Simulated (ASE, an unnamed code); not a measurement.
## Generalised stacking fault on (110) of a KCl-RbCl solid solution (80 atoms): a single point

Wanted: forces, charges and levels of generalised stacking fault on (110) of a KCl-RbCl solid solution (80 atoms).

Program: the unnamed code. Level of theory: Kohn-Sham DFT, PBE, PAW (set soft_2), plane waves. Results are calculated unless marked as measured.

## Step 1: Set-up

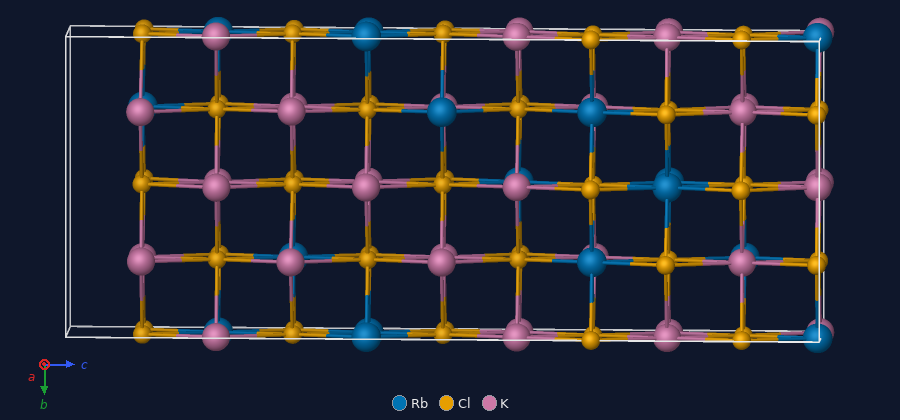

Start, viewed from the side, with the c axis across the page; rubidium blue, chlorine orange, potassium pink. Some periodic images of atoms are drawn too.

The cell holds 80 atoms: 13 Rb, 40 Cl and 27 K. Its edges and angles: a = 7.339 Å, b = 10.379 Å, c = 26.194 Å, α = 90.0°, β = 84.0°, γ = 90.0°. It derives from KCl and RbCl. CsCl-type KCl lattice (a = 3.6697 Å, the value set for the mixture), cell with z along [110], 2 x 2 x 5 periods; the third cell vector is tilted by 0.750 of [001] and lengthened by 0.1 Å, so the cell holds one fault; displaced by a Gaussian of 0.01 Å; 13 of 40 K sites given to Rb at random (lattice constant by Vegard's rule between KCl and RbCl).

What the set-up can't give: The host structure and its lattice constant were typed by rule, without a check against the phase diagram.

## Step 2: Plane-wave single point

One self-consistent run at the given positions yields energy and forces.

The input, input.yaml:

```yaml
crystal:
  lattice:
    - [7.3394, 0.0, 0.0]
    - [0.0, 10.37948, 0.0]
    - [2.75228, 0.0, 26.0487]
  atoms:
    - { symbol: Rb, position: [0.62578, 0.00092, 0.99566] }
    - { symbol: Cl, position: [0.21216, 0.00062, 0.09925] }
    - { symbol: K, position: [0.12708, 0.99894, 0.99608] }
    - { symbol: Cl, position: [0.71398, 0.9991, 0.09992] }
    - { symbol: K, position: [0.62423, 0.49869, 0.99572] }
    - { symbol: Cl, position: [0.21426, 0.49817, 0.09923] }
    - { symbol: K, position: [0.12409, 0.49943, 0.99551] }
    - { symbol: Cl, position: [0.71574, 0.49891, 0.09929] }
    - { symbol: K, position: [0.96438, 0.25071, 0.09866] }
    - { symbol: Cl, position: [0.17667, 0.24935, 0.19882] }
    - { symbol: Rb, position: [0.46283, 0.24975, 0.0991] }
    - { symbol: Cl, position: [0.67706, 0.24953, 0.19853] }
    - { symbol: K, position: [0.92741, 0.99888, 0.19899] }
    - { symbol: Cl, position: [0.13884, 0.00132, 0.29812] }
    - { symbol: Rb, position: [0.42521, 0.00078, 0.19902] }
    - { symbol: Cl, position: [0.63837, 0.99887, 0.29884] }
    - { symbol: K, position: [0.96133, 0.74814, 0.09963] }
    - { symbol: Cl, position: [0.17431, 0.75033, 0.19914] }
    - { symbol: K, position: [0.46438, 0.75142, 0.09866] }
    - { symbol: Cl, position: [0.67658, 0.74958, 0.1989] }
    - { symbol: K, position: [0.92506, 0.50196, 0.19937] }
    - { symbol: Cl, position: [0.13785, 0.49997, 0.29846] }
    - { symbol: K, position: [0.42551, 0.50155, 0.19845] }
    - { symbol: Cl, position: [0.63872, 0.49973, 0.29901] }
    - { symbol: K, position: [0.88636, 0.24855, 0.29879] }
    - { symbol: Cl, position: [0.10014, 0.25023, 0.39814] }
    - { symbol: K, position: [0.38928, 0.24952, 0.29866] }
    - { symbol: Cl, position: [0.59839, 0.25172, 0.39778] }
    - { symbol: Rb, position: [0.84807, 0.99859, 0.39799] }
    - { symbol: Cl, position: [0.06309, 0.00269, 0.49788] }
    - { symbol: Rb, position: [0.34759, 0.00218, 0.39826] }
    - { symbol: Cl, position: [0.56363, 0.99894, 0.49801] }
    - { symbol: K, position: [0.88822, 0.74991, 0.29759] }
    - { symbol: Cl, position: [0.09903, 0.75149, 0.3978] }
    - { symbol: Rb, position: [0.38808, 0.75012, 0.2985] }
    - { symbol: Cl, position: [0.60096, 0.7496, 0.39834] }
    - { symbol: K, position: [0.85143, 0.50076, 0.39757] }
    - { symbol: Cl, position: [0.06073, 0.49905, 0.49769] }
    - { symbol: K, position: [0.35153, 0.49924, 0.39807] }
    - { symbol: Cl, position: [0.56257, 0.50026, 0.49752] }
    - { symbol: Rb, position: [0.81358, 0.24981, 0.49807] }
    - { symbol: Cl, position: [0.02454, 0.24918, 0.5978] }
    - { symbol: K, position: [0.31411, 0.25017, 0.49754] }
    - { symbol: Cl, position: [0.52694, 0.24835, 0.59776] }
    - { symbol: K, position: [0.77683, 0.99892, 0.59714] }
    - { symbol: Cl, position: [0.99033, 0.99979, 0.6969] }
    - { symbol: K, position: [0.27933, 0.99889, 0.59774] }
    - { symbol: Cl, position: [0.487, 0.00089, 0.6967] }
    - { symbol: K, position: [0.81513, 0.75044, 0.49765] }
    - { symbol: Cl, position: [0.02542, 0.74896, 0.59783] }
    - { symbol: K, position: [0.31599, 0.75048, 0.49779] }
    - { symbol: Cl, position: [0.5252, 0.74877, 0.59786] }
    - { symbol: K, position: [0.77577, 0.49884, 0.59711] }
    - { symbol: Cl, position: [0.9885, 0.4991, 0.69631] }
    - { symbol: Rb, position: [0.27621, 0.49942, 0.59705] }
    - { symbol: Cl, position: [0.4878, 0.50057, 0.69699] }
    - { symbol: Rb, position: [0.73925, 0.25001, 0.69702] }
    - { symbol: Cl, position: [0.94934, 0.24898, 0.79682] }
    - { symbol: K, position: [0.23846, 0.24964, 0.69698] }
    - { symbol: Cl, position: [0.45252, 0.25107, 0.79683] }
    - { symbol: K, position: [0.70253, 0.00029, 0.79629] }
    - { symbol: Cl, position: [0.91308, 0.9996, 0.89657] }
    - { symbol: K, position: [0.20272, 0.00109, 0.79594] }
    - { symbol: Cl, position: [0.41476, 0.00119, 0.896] }
    - { symbol: Rb, position: [0.73676, 0.74889, 0.69675] }
    - { symbol: Cl, position: [0.94838, 0.74988, 0.79577] }
    - { symbol: K, position: [0.24061, 0.74961, 0.69764] }
    - { symbol: Cl, position: [0.4517, 0.74917, 0.79655] }
    - { symbol: Rb, position: [0.70034, 0.50013, 0.79658] }
    - { symbol: Cl, position: [0.91587, 0.50137, 0.89549] }
    - { symbol: Rb, position: [0.20288, 0.50019, 0.79643] }
    - { symbol: Cl, position: [0.41585, 0.49923, 0.89666] }
    - { symbol: K, position: [0.66214, 0.24854, 0.89646] }
    - { symbol: Cl, position: [0.8775, 0.24951, 0.99587] }
    - { symbol: K, position: [0.16499, 0.24925, 0.89615] }
    - { symbol: Cl, position: [0.37565, 0.2492, 0.99604] }
    - { symbol: K, position: [0.66507, 0.74971, 0.89558] }
    - { symbol: Cl, position: [0.8756, 0.74949, 0.99572] }
    - { symbol: Rb, position: [0.16549, 0.75033, 0.89632] }
    - { symbol: Cl, position: [0.3789, 0.75161, 0.99571] }
kpoints:
  mp_grid: { grid: [2, 1, 1] }
hamiltonian:
  xc: pbe
scf:
  occupations: { method: gaussian, width: 0.025 }
output:
  forces: true
  stress: true
  populations: true
  dos:
    method: { smearing: { sigma: 0.15 } }
    de: 0.1
    projected: { site_lists: { Cl: [Cl], K: [K], Rb: [Rb] } }
  eigenvalues: true
  write_density: true
  write_potential: true
  volumetric_format: npy
```

Run with:

```
dft run input.yaml --threads 8 --pin off --max-ram 15872MiB --backend cpu --events-out ev --progress --plain --runs-dir out
```

Numbers of over 12 decimals in the logs are rounded to 6 here.

Log:

```text
Engine: dft, aarch64-unknown-linux-gnu
Pseudopotentials: kind: paw
Pseudopotential: Rb, paw, valence charge 9, recommended cutoff 420 eV (normal), Rb.paw
Pseudopotential: Cl, paw, valence charge 7, recommended cutoff 420 eV (normal), Cl.paw
Pseudopotential: K, paw, valence charge 9, recommended cutoff 420 eV (normal), K.paw
Functional definition: PBE
  parameter kappa = 0.804
  parameter beta = 0.066725
  exchange = pbe_x(kappa = kappa, mu = beta*pi^2/3)
  correlation = pbe_c(beta = beta)
Crystal: 80 atoms, lattice volume = 1984.368 Å³
Basis set: ecut = 420 eV, 38797 PW (Γ), exchange–correlation on 100×144×360 points (8 copies of the dense FFT grid, shifted against one another)
Bands: 400, of which v1, the nominal top of the filled ones, is band 320 counted from 1 (319 counted from 0)
Symmetry: 1 space group operations
Space group: P1 (ITA 1), of the structure as read, at distance tolerance 1.3e-4 Å
k-points: 2
Non-local potential: Rb, projectors of the file, l = 0: 3, l = 1: 2, l = 2: 2
Non-local potential: Cl, projectors of the file, l = 0: 2, l = 1: 2, l = 2: 2
Non-local potential: K, projectors of the file, l = 0: 3, l = 1: 2, l = 2: 2
PAW form: soft (Blöchl's): semilocal exchange-correlation on the pseudo side does not see the compensation charge
PAW one-centre angular grid: Rb, 110 points (default); XC on 64 Gauss nodes
PAW one-centre angular grid: Cl, 110 points (default); XC on 64 Gauss nodes
PAW one-centre angular grid: K, 110 points (default); XC on 64 Gauss nodes
Initial density: superposition of atomic densities (neutral atoms: chi_scale 0, normalization atom), corrected by the library's trained network
Initial wavefunctions: pseudopotential atomic-orbital guess
Functional: x = pbe(κ = 0.804, μ = 0.219515), c = pbe(β = 0.066725)
SCF iter   1: F=—  HF=-127321.112826 eV  |F-HF|=—  |Δ(HF+E_count)|=         —  Δρ=4.17e-4  dr2=5.45e-3  ethr=1.77e-3  ⟨swp⟩=13.5  Hψ=4587  notcnv=0  defer=44
preconditioner: auto → Resta (q_TF=auto, 2.259 Å⁻¹)  ε∞=2.9  [insulator: Δε(μ)=5.560 eV  Ē_g=14.325 eV  σ=0.025 eV  W_gap=1.00  n_scr=392 (ndim 8)  ℏωp=19.7 eV  f_vac=0.000  D(μ)=0.00/eV (n_scr^D=0)  ε∞_Penn≈2.9]
SCF iter   2: F=—  HF=-127321.093809 eV  |F-HF|=—  |Δ(HF+E_count)|=   1.90e-2  Δρ=1.94e-4  dr2=1.25e-3  ethr=8.52e-7  ⟨swp⟩=3.0  Hψ=1938  notcnv=0  defer=96
SCF iter   3: F=—  HF=-127321.093510 eV  |F-HF|=—  |Δ(HF+E_count)|=   2.99e-4  Δρ=7.47e-5  dr2=1.17e-4  ethr=1.95e-7  ⟨swp⟩=2.0  Hψ=1289  notcnv=0  defer=96
SCF iter   4: F=—  HF=-127321.093441 eV  |F-HF|=—  |Δ(HF+E_count)|=   6.87e-5  Δρ=2.63e-5  dr2=1.78e-5  ethr=1.82e-8  ⟨swp⟩=3.0  Hψ=1473  notcnv=0  defer=96
SCF iter   5: F=—  HF=-127321.092237 eV  |F-HF|=—  |Δ(HF+E_count)|=   1.20e-3  Δρ=4.91e-6  dr2=4.40e-7  ethr=2.79e-9  ⟨swp⟩=2.0  Hψ=1258  notcnv=0  defer=96
SCF iter   6: F=-127321.092237 eV  HF=-127321.092237 eV  |F-HF|=1.91e-9  |Δ(HF+E_count)|=   3.19e-7  Δρ=1.03e-6  dr2=2.82e-8  ethr=1.56e-11  ⟨swp⟩=18.5  Hψ=7047  notcnv=0
SCF 1 converged in 6 iterations: F = -127321.092237 eV  dr2 = 2.82e-8
  greatest PAW one-centre occupation: 0.988 electrons in one spin orbital (limit 2), on the K atom at site 8 (counted from 0), in its partial waves of l = 0
SCF converged after 6 iterations
Free energy (F): -127321.092237 eV
Harris-Foulkes:  -127321.092237 eV  (|F-HF|=1.91e-9)
Internal energy: -127321.092237 eV  (E = F + TS)
E sigma→0 (E₀):  -127321.092237 eV
Fermi energy:    6.446608 eV
--- Per-component energies (eV) ---
  E_band       = -3490.230234
  E_kinetic    = 15938.903709
  E_local      = -27161.963774  (includes V_loc(G=0)·N_el)
  E_nonlocal   = 3739.182512
  E_hartree    = 8174.533148
  E_xc         = -9709.616579
  E_vxc        = -11216.355323  (∫ρ·V_xc dr)
  E_paw        = -81520.280208  (= ΣΔE_a)
  E_vpaw       = -1139.067109  (= ΣTr[D̂ρ^β])
  E_aug_tail   = 0.003472  (compensation charges beyond the density's cutoff)
  E_ewald      = -36781.854516
  E_smearing   = -0.000000  (= −TS)
  E_closure    = -0.000000  (closes the sum)
  Σ components = -127321.092237   (vs F -127321.092237, Δ=0.00e0)
--- Forces (eV/Å), atoms counted from 1 ---
  atom   1  Rb    -0.19547459    -0.02697360    -0.42955431
  atom   2  Cl    -0.02095256    -0.15633768     0.15607473
  atom   3  K     -0.15641583     0.00911259    -0.34580306
  atom   4  Cl     0.44123195    -0.12893185     0.46945009
  atom   5  K     -0.09452423     0.03257005    -0.30687453
  atom   6  Cl     0.04736755     0.19410866     0.22250770
  atom   7  K     -0.10391499     0.01504553    -0.28341651
  atom   8  Cl     0.18038864     0.16247590     0.22879865
  atom   9  K      0.13144769    -0.02069469     0.41284016
  atom  10  Cl    -0.19154072     0.17168703     0.13023623
  atom  11  Rb     0.30749000     0.00639621     0.56575843
  atom  12  Cl     0.18967042     0.14972495     0.16353650
  atom  13  K     -0.03176517     0.04740261    -0.01460701
  atom  14  Cl    -0.19961652     0.09156182    -0.08436275
[...]
atom  79  Rb    -0.02345348     0.02343646    -0.01459206
  atom  80  Cl    -0.19203024    -0.18776951    -0.17975639
  max |Σ_I F_I| component: 1.78e-5 eV/Å
--- Stress (GPa, compression-positive) ---
        5.129179       0.007719       0.317109
        0.007719       4.770050      -0.001741
        0.317109      -0.001741       5.515652
  P = ⅓ Tr σ = 5.1383 GPa (51.383 kbar)
--- Band table (eV) ---
  k-point 0: bands = ["-24.1677", "-24.1638", "-24.1610", "-24.1587", [... 384 levels ...], "12.0875", "12.1145", "12.1231", "12.1326", "12.1812", "12.2027", "12.2469", "12.2614", "12.2712", "12.2873", "12.2947", "12.2989"]
  k-point 1: bands = ["-24.1671", "-24.1607", "-24.1595", "-24.1539", [... 384 levels ...], "12.0792", "12.1108", "12.1241", "12.1287", "12.1612", "12.2052", "12.2218", "12.2381", "12.2711", "12.2911", "12.3240", "12.3443"]
--- Löwdin populations: 80 sites ---
  site symbol       q [e]
     0     Rb      8.1972
     1     Cl      7.6984
     2      K      8.2476
[...]
79     Cl      7.6995
  spilling = 0.004357 (of n_electrons = 640.000000)
```

The job ended after 40 s (8 threads of Arm Neoverse V2, shared host; peak memory 6.8 GiB).

Read from the output:

* free energy: -127321.0922 eV
* free energy per atom: -1591.5137 eV/atom
* SCF cycles: 6
* pressure: 5.138 GPa
* r.m.s. force component: 0.1459 eV/Å
* longest force: 0.8616 eV/Å
* Fermi energy: 6.447 eV
* gap (highest filled to lowest empty level): 5.566 eV
* spilling of the projection: 0.004357

Neighbours are counted within 3.58 Å (Cl-K), 3.62 Å (Cl-Rb).

Length of the force by element and coordination:

```
element  coordination  atoms  mean length of the force (eV/Å)  spread   least    most
     Cl           all     40                            0.268   0.133   0.123   0.862
     Cl             7      8                            0.407   0.216   0.202   0.862
     Cl             8     32                            0.234  0.0668   0.123   0.362
      K           all     27                            0.116   0.135  0.0072   0.434
      K             7      6                            0.362  0.0463   0.302   0.434
      K             8     21                           0.0451  0.0205  0.0072  0.0881
     Rb           all     13                            0.129   0.187  0.0238   0.644
     Rb             7      2                            0.558  0.0856   0.473   0.644
     Rb             8     11                           0.0511  0.0175  0.0238  0.0768
```

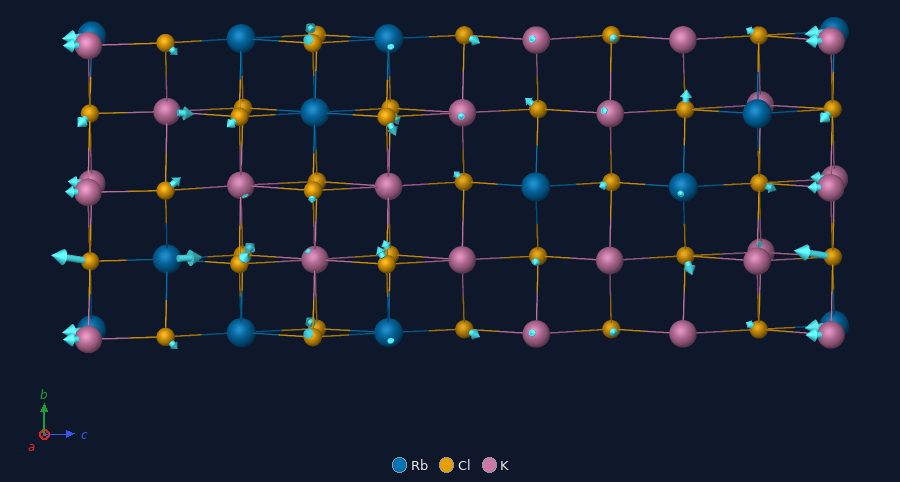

Forces as arrows; the longest in the cell is 0.862 eV/Å. Drawn is a slice 4 Å thick, seen along the normal of the bc plane.

Löwdin charges by element and coordination (they lack the spilled electrons, 0.035 e an atom on average):

```
element  coordination  atoms  mean charge (e)  spread   least    most
     Cl           all     40           -0.699  7.0e-4  -0.701  -0.698
     Cl             7      8           -0.699  9.0e-4  -0.701  -0.698
     Cl             8     32           -0.699  6.0e-4  -0.701  -0.698
      K           all     27            0.755  0.0062   0.742   0.765
      K             7      6            0.760  0.0044   0.752   0.765
      K             8     21            0.754  0.0062   0.742   0.763
     Rb           all     13            0.797  0.0051   0.787   0.804
     Rb             7      2            0.801   0.002   0.799   0.803
     Rb             8     11            0.796  0.0051   0.787   0.804
```

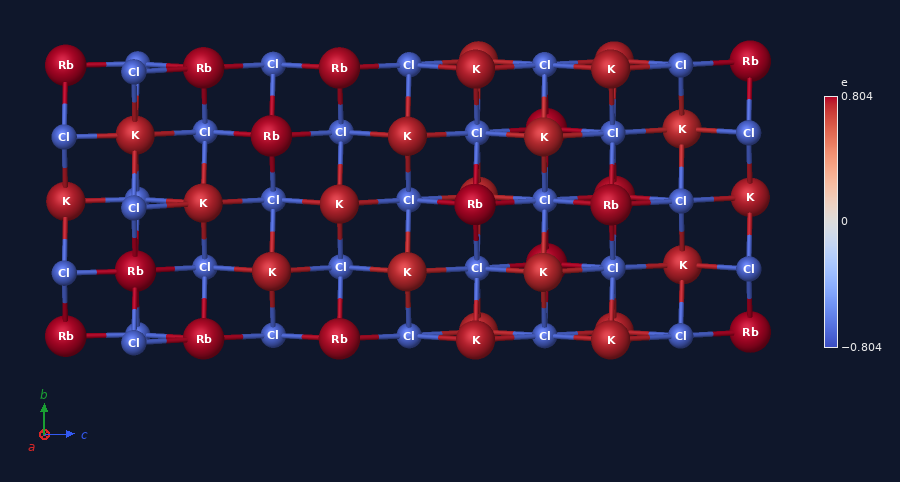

Atoms coloured by Löwdin charge. Drawn is a slice 4 Å thick, seen along the normal of the bc plane.

States in the cell by windows of 1 eV, zero at the Fermi level; the larger projections on atomic orbitals stand beside the total:

```
from (eV)  to (eV)  total   Cl p   K s  Rb p   K p
      -14      -13   74.8    0.3   0.0   0.1  69.7
      -13      -12    0.0    0.0   0.0   0.0   0.0
      -12      -11   51.7    1.2   0.1  49.4   0.2
      -11      -10   26.3    0.4   0.0  25.4   0.1
      -10       -6    0.0    0.0   0.0   0.0   0.0
       -6       -5    0.2    0.2   0.0   0.0   0.0
       -5       -4   73.6   68.1   2.3   0.6   0.5
       -4       -3  137.7  132.5   1.0   1.1   0.7
       -3       -2   28.5   28.1   0.0   0.1   0.0
       -2        2    0.0    0.0   0.0   0.0   0.0
        2        3    1.0    0.0   0.5   0.0   0.0
        3        4   15.9    0.2   4.2   0.0   0.0
        4        5   60.3    1.5  12.3   0.1   0.1
```

Between -26 and -14 eV lie 167 more states.

The stored curve holds about 560 of the 640 electrons; the rest, give or take the few that broadening carries across the Fermi level, lie in deeper levels below its range.

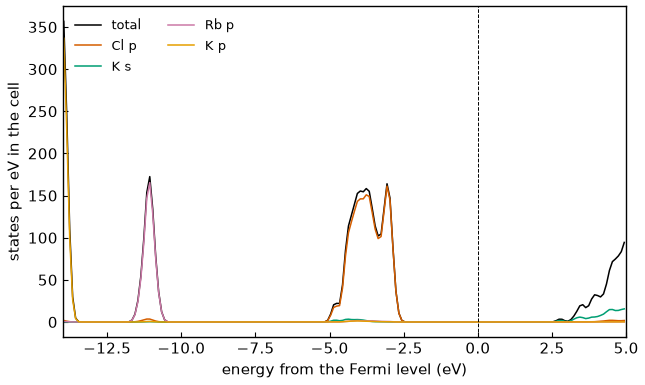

Total and projected density of states, with the broadening of the input.

The levels nearest the highest filled one (over half full), pooled over k-points and spins:

```
level less the highest filled one (eV)  occupation
                                -0.104           2
                               -0.0696           2
                                 -0.03           2
                                -0.019           2
                               -0.0156           2
                                     0           2
                                  5.57           0
                                  6.03           0
                                  6.13           0
                                  6.24           0
                                  6.26           0
                                  6.28           0
```

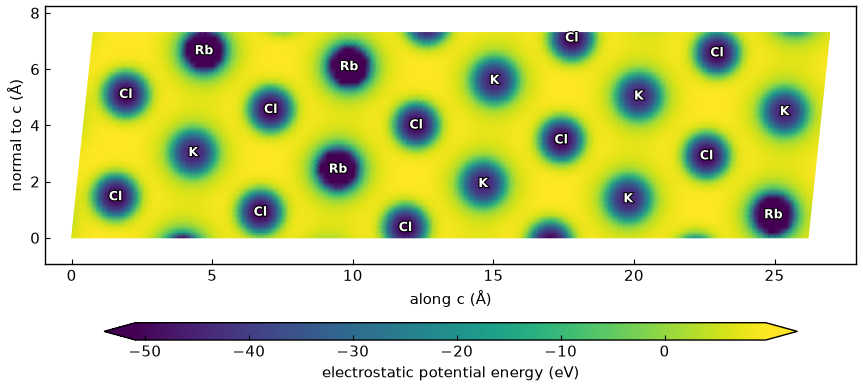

Electrostatic potential energy in the ca plane at fractional y = 0.000, with atoms of Rb and Cl and K within 0.2 Å of it. With pseudopotentials it is smooth inside the atoms' cores, unlike the true potential. The map starts off the cell's origin, so that atoms lie inside it.

(Part 1 of 2 ends here.)

[Logs are printed without paths, hosts, clocks, repeated set-up lines and the standing remarks that a program may print on its own settings, such as how far it seeks lower states.]

[Hosts, paths, dates, database ids (printed as entryN), source tags and the programs' standing remarks are cut or masked in the printed files.]
